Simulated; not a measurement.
# Amorphous B₂₂.₅Ba₆.₇O₆₀.₇Si₁₀.₁: density of states

Amorphous B₂₂.₅Ba₆.₇O₆₀.₇Si₁₀.₁. The cell has 89 atoms. It was melted and quenched with a machine-learned potential, then relaxed with the functional used here. Computed with LDA (a plane-wave cutoff of 420 eV and the Γ point alone). The curves show what each element contributes.

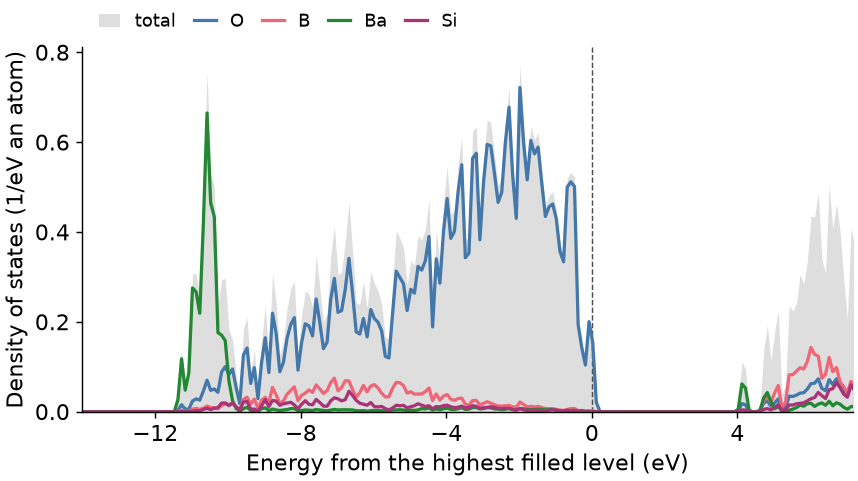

The gap between the highest filled and the lowest empty level is 4.2 eV. Only the Γ point was run; other k-points may narrow this a little. The uppermost 1.5 eV of filled states are almost all O p. The coloured curves come from projections on atomic orbitals, which miss part of the empty states. Gaps from LDA are as a rule too small. This cell is one sample of the disorder; single levels at the edges of the gap, and with them its width, differ from sample to sample.

Cost of the run (SCF and DOS, LDA, Ba6Si9B20O54, 89 atoms, k-mesh 1×1×1, cutoff 420 eV): 18 s of wall time on 4 threads of Arm Neoverse V1, shared host.
